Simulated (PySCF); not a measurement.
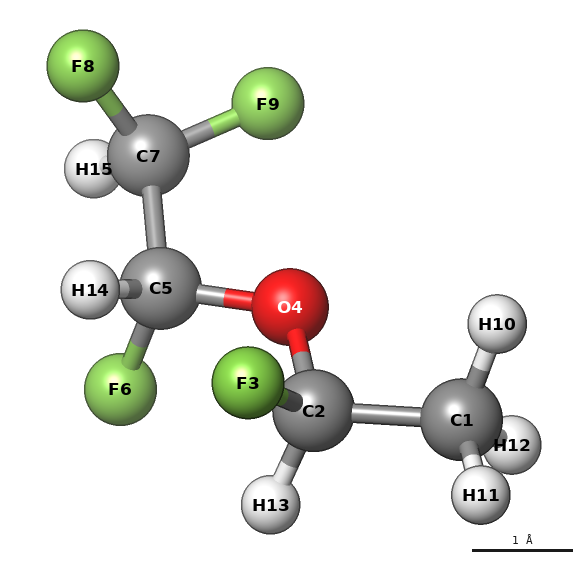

The view is orthographic, and the bar gives the scale. Geometry: an image of a reaction path computed with GFN2-xTB, not a minimum.

Reconstruct the coordinates (Å) as seen: x to the right, y up, z towards the viewer, origin at the mean of the atomic positions.

```xyz
15
C4H6F4O
C    1.94  -1.04   1.00
C    0.45  -0.95   0.75
F   -0.21  -0.67   1.93
O    0.21   0.10  -0.14
C   -1.09   0.28  -0.51
F   -1.50  -0.73  -1.36
C   -1.22   1.62  -1.28
F   -1.87   2.52  -0.52
F   -0.01   2.15  -1.55
H    2.30  -0.07   1.35
H    2.13  -1.80   1.75
H    2.44  -1.29   0.08
H    0.01  -1.89   0.39
H   -1.80   0.27   0.33
H   -1.77   1.49  -2.22
```

Cost: the PBE0/pcSseg-1 NMR shielding run behind this (15 atoms in its input) took 24 s (wall time) on one thread (processor not recorded).
